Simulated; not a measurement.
Single-point calculation, with input and output: Ti

System: Ti (Pm-3m, 1 atom in the cell).
Method: DFT, LDA, plane waves, PAW.

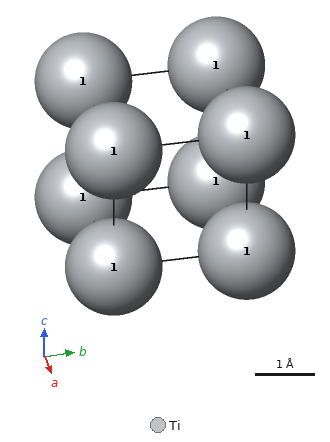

**Figure 1.** The structure as given in the input (spheres-only view of the cell of the calculation, seen at an oblique angle; atoms are numbered from 1 in the order of the input). An atom can appear more than once, as a periodic image.

Outcome

- outcome: refused by the program
- space group (tolerance 0.01 Å): Pm-3m (221)
- hardware: 1 thread of Arm Neoverse V1, 112 GiB of memory available, shared host

The input was spoiled on purpose: a keyword of another program (`basis.ENCUT`). The program refused the input: “YAML parse error: error: line 22 column 3: unknown field `ENCUT`, expected one of ecutwfc, ecutrho_ratio, smooth_cutoff_half_width, xc_grid, low_memory, fft_grid_basis, precision, gaussian, splines --> <input>:22:3 | 20 | populations: true 21 | basis: 22 | ENCUT: 0.3 | ^ unknown field `ENCUT`, expected one of ecutwfc, …”

Input
```yaml
crystal:
  lattice:
    - [2.3169024762, 0.0, 0.0]
    - [0.0, 2.3169024762, 0.0]
    - [0.0, 0.0, 2.3169024762]
  atoms:
    - { symbol: Ti, position: [0.0, 0.0, 0.0] }
kpoints:
  mp_grid: { grid: [15, 15, 15] }
scf:
  occupations: { method: fermi_dirac, width: 0.05 }
  max_iter: 100
hamiltonian:
  xc: lda
  pseudopotentials: { kind: paw }
output:
  forces: true
  stress: true
  eigenvalues: true
  populations: true
basis:
  ENCUT: 0.3
```

Launch command:
```bash
dft run input.yaml --threads 1 --pin off --max-ram 2048MiB --backend cpu --events-out ev --progress --plain --runs-dir out
```

The program's output
```
Error: YAML parse error: error: line 22 column 3: unknown field `ENCUT`, expected one of ecutwfc, ecutrho_ratio, smooth_cutoff_half_width, xc_grid, low_memory, fft_grid_basis, precision, gaussian, splines
  --> <input>:22:3
   |
20 |   populations: true
21 | basis:
22 |   ENCUT: 0.3
   |   ^ unknown field `ENCUT`, expected one of ecutwfc, ecutrho_ratio, smooth_cutoff_half_width, xc_grid, low_memory, fft_grid_basis, precision, gaussian, splines
```

Run time: the run behind this lasted 0.02 s of wall time on one thread of Arm Neoverse V1. The machine was shared, and the program was a development build.
